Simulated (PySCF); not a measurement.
## Two runs on C2H4ClNSi

System: C2H4ClNSi, SMILES N#C[SiH2]CCl.
Method of run A: TDDFT LDA/def2-SVPD, vertical, gas phase, core orbitals frozen in the response (PySCF 2.14.0).

The geometry comes from this level: PBE0-D3(BJ)/def2-SVP. Text and figures count atoms from 1; the logs count them from 0 in places.

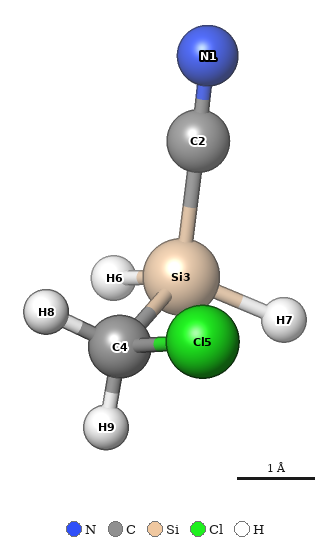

Fig. 1: The structure (ball-and-stick view, seen at an oblique angle; atoms are numbered from 1 in the order of the input).

## Input file, run A
```
{"job": {"kind": "uv", "xc": "LDA", "basis": "def2-SVPD", "ip": true}, "charge": 0, "multiplicity": 1}
N      1.457569     2.197451    -0.446987
C      0.760373     1.337863    -0.102131
Si    -0.346601    -0.059875     0.418101
C     -2.124102     0.561512     0.365346
Cl    -2.318182     1.906678     1.523596
H     -0.142201    -1.172104    -0.552173
H      0.038717    -0.462754     1.794710
H     -2.394131     0.924287    -0.637181
H     -2.827868    -0.239054     0.639203
```

The first line tells a small driver script what to run in PySCF; the rest is the geometry in Å.

Launched with:
```bash
OMP_NUM_THREADS=1 python <driver script> task.json out
```

Hardware: 1 CPU thread, shared host.

## Output (run A)
```
coarse grid: 8968 points
cycle   1  E = -878.7657539440  dE =  2.463e-01  |g| = 3.580e-01  |ddm| = 3.709e+00
cycle   2  E = -878.6152681943  dE =  1.505e-01  |g| = 8.544e-01  |ddm| = 1.463e+00
cycle   3  E = -878.7835671290  dE = -1.683e-01  |g| = 2.848e-01  |ddm| = 9.732e-01
cycle   4  E = -878.8017301857  dE = -1.816e-02  |g| = 4.815e-02  |ddm| = 2.558e-01
cycle   5  E = -878.8022002289  dE = -4.700e-04  |g| = 2.378e-02  |ddm| = 8.456e-02
cycle   6  E = -878.8023515459  dE = -1.513e-04  |g| = 4.988e-03  |ddm| = 3.168e-02
cycle   7  E = -878.8023595555  dE = -8.010e-06  |g| = 8.715e-04  |ddm| = 8.002e-03
final grid: 78568 points
cycle   8  E = -878.9116932625  dE = -1.503e-05  |g| = 2.010e-03  |ddm| = 4.289e-02
cycle   9  E = -878.9116883162  dE =  4.946e-06  |g| = 5.039e-03  |ddm| = 7.387e-03
cycle  10  E = -878.9116938983  dE = -5.582e-06  |g| = 1.511e-03  |ddm| = 4.851e-03
cycle  11  E = -878.9116944282  dE = -5.299e-07  |g| = 2.602e-04  |ddm| = 1.676e-03
cycle  12  E = -878.9116944435  dE = -1.534e-08  |g| = 9.962e-05  |ddm| = 3.959e-04
cycle  13  E = -878.9116944463  dE = -2.829e-09  |g| = 1.656e-05  |ddm| = 1.256e-04
cycle  14  E = -878.9116944464  dE = -7.253e-11  |g| = 2.917e-06  |ddm| = 2.610e-05
converged SCF energy = -878.9116944464

Static polarisability (au): isotropic 70.946, principal 58.789 74.629 79.418

Singlet excitations
state   eV       nm        f      main configurations
  1   5.5135    224.9   0.01452   H->L 0.97
  2   5.7097    217.1   0.00438   H->L+1 0.51, H-1->L 0.46
  3   5.7190    216.8   0.00609   H-1->L 0.53, H->L+1 0.45
  4   5.9738    207.5   0.00459   H-1->L+1 0.97
  5   6.3215    196.1   0.01222   H->L+2 0.95
  6   6.5961    188.0   0.00364   H-1->L+2 0.95
  7   6.6786    185.6   0.00159   H-2->L 0.87
  8   6.9324    178.8   0.00519   H-3->L 0.74, H-3->L+2 0.12
  9   7.0318    176.3   0.00028   H->L+3 0.65, H-4->L 0.19, H-2->L+1 0.13
 10   7.0792    175.1   0.00254   H-4->L 0.37, H->L+3 0.31, H-2->L+1 0.18

Triplet excitations (Tamm-Dancoff, eV): 5.3042 5.5884 5.6342 5.8370
Vertical ionisation energy (delta-SCF) = 10.6504 eV
Vertical electron affinity (delta-SCF) = -0.2649 eV
```

The input of run B differs as follows (lines with − go, lines with + come):
```diff
-"xc": "LDA"
+"xc": "BHandHLYP"
```

How does run B compare with run A?

The total energies belong to different methods, so their difference says nothing on which is more stable or more accurate. The HOMO goes from −7.47 to −9.94 eV. The LUMO goes from −2.08 to −0.03 eV. The dipole moment goes from 4.34 to 4.46 D. The lowest excitation goes from 5.51 to 6.78 eV. The strongest computed line goes from 5.51 to 7.00 eV (the strongest in each run, whichever transition that is). The functional changes from LDA to BHandHLYP. Exact exchange removes part of the self-interaction error of semilocal functionals, which pushes filled and empty levels apart. The SCF takes 13 iterations against 14.

## Output (run B)
```
coarse grid: 8968 points
cycle   1  E = -882.5236895588  dE =  3.250e-01  |g| = 4.106e-01  |ddm| = 3.418e+00
cycle   2  E = -882.4740454380  dE =  4.964e-02  |g| = 6.656e-01  |ddm| = 1.135e+00
cycle   3  E = -882.5773098359  dE = -1.033e-01  |g| = 6.249e-02  |ddm| = 6.504e-01
cycle   4  E = -882.5781260516  dE = -8.162e-04  |g| = 3.736e-02  |ddm| = 1.335e-01
cycle   5  E = -882.5784765605  dE = -3.505e-04  |g| = 7.378e-03  |ddm| = 5.278e-02
cycle   6  E = -882.5784912186  dE = -1.466e-05  |g| = 1.314e-03  |ddm| = 1.232e-02
cycle   7  E = -882.5784917435  dE = -5.249e-07  |g| = 4.065e-04  |ddm| = 2.717e-03
final grid: 78568 points
cycle   8  E = -882.6465325371  dE = -6.203e-06  |g| = 1.600e-03  |ddm| = 2.517e-02
cycle   9  E = -882.6465324875  dE =  4.956e-08  |g| = 1.731e-03  |ddm| = 4.344e-03
cycle  10  E = -882.6465332204  dE = -7.328e-07  |g| = 3.104e-04  |ddm| = 1.984e-03
cycle  11  E = -882.6465332375  dE = -1.717e-08  |g| = 1.718e-04  |ddm| = 3.817e-04
cycle  12  E = -882.6465332438  dE = -6.307e-09  |g| = 2.760e-05  |ddm| = 2.093e-04
cycle  13  E = -882.6465332441  dE = -2.515e-10  |g| = 4.834e-06  |ddm| = 4.864e-05
converged SCF energy = -882.6465332441

Static polarisability (au): isotropic 65.442, principal 54.889 69.126 72.312

Singlet excitations
state   eV       nm        f      main configurations
  1   6.7792    182.9   0.00015   H-2->L 0.34, H-3->L+1 0.22
  2   7.0008    177.1   0.02921   H->L 0.47, H->L+2 0.28, H->L+1 0.08
  3   7.1563    173.3   0.00062   H-2->L+1 0.29, H-3->L 0.25
  4   7.1737    172.8   0.00094   H-3->L+1 0.42, H-2->L 0.18
  5   7.3538    168.6   0.00186   H-1->L+2 0.38, H-1->L 0.37, H-1->L+1 0.08
  6   7.7502    160.0   0.01223   H->L 0.42, H->L+1 0.22, H->L+2 0.19
  7   8.1969    151.3   0.00550   H-1->L 0.43, H-1->L+2 0.19, H-1->L+1 0.18
  8   8.2110    151.0   0.00907   H->L+1 0.47, H->L+2 0.26
  9   8.4155    147.3   0.00492   H-4->L 0.59, H-4->L+3 0.10, H-4->L+2 0.08
 10   8.5445    145.1   0.00250   H-4->L+1 0.75

Triplet excitations (Tamm-Dancoff, eV): 5.5362 6.1141 6.1189 6.2881
Vertical ionisation energy (delta-SCF) = 11.0963 eV
```

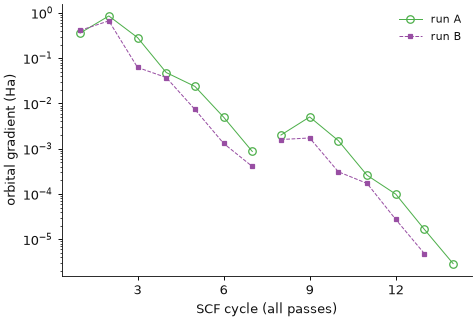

Fig. 2: Convergence of the two runs: orbital gradient against the SCF cycle. A break in a curve parts two SCF passes (coarse and final grid). Run A takes 14 cycles in all, and run B takes 13.

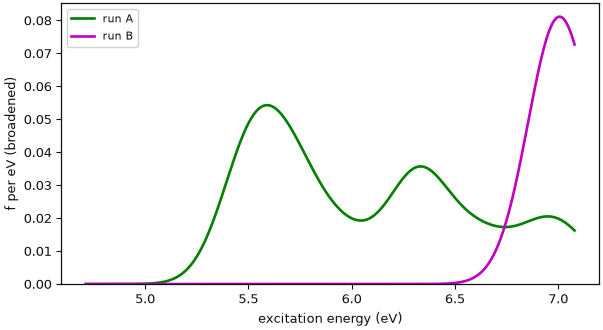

Fig. 3: Absorption of the two runs from their computed states, each broadened by a Gaussian of 0.35 eV full width; the range ends where the shorter list of states ends.

## The two runs side by side

| quantity | run A | run B |
| --- | --- | --- |
| outcome | converged | converged |
| total energy (hartree) | −878.911694 | −882.646533 |
| HOMO (eV) | −7.47 | −9.94 |
| LUMO (eV) | −2.08 | −0.03 |
| dipole moment (D) | 4.34 | 4.46 |
| lowest excitation (eV) | 5.51 | 6.78 |
| SCF iterations | 14 | 13 |
| strongest computed line (eV) | 5.51 | 7.00 |
| basis functions | 143 | 143 |
| wall time (shared host) | 76 s | 71 s |

Hardware for the timed run behind this: one thread of Arm Neoverse V1. The machine was shared with other jobs.
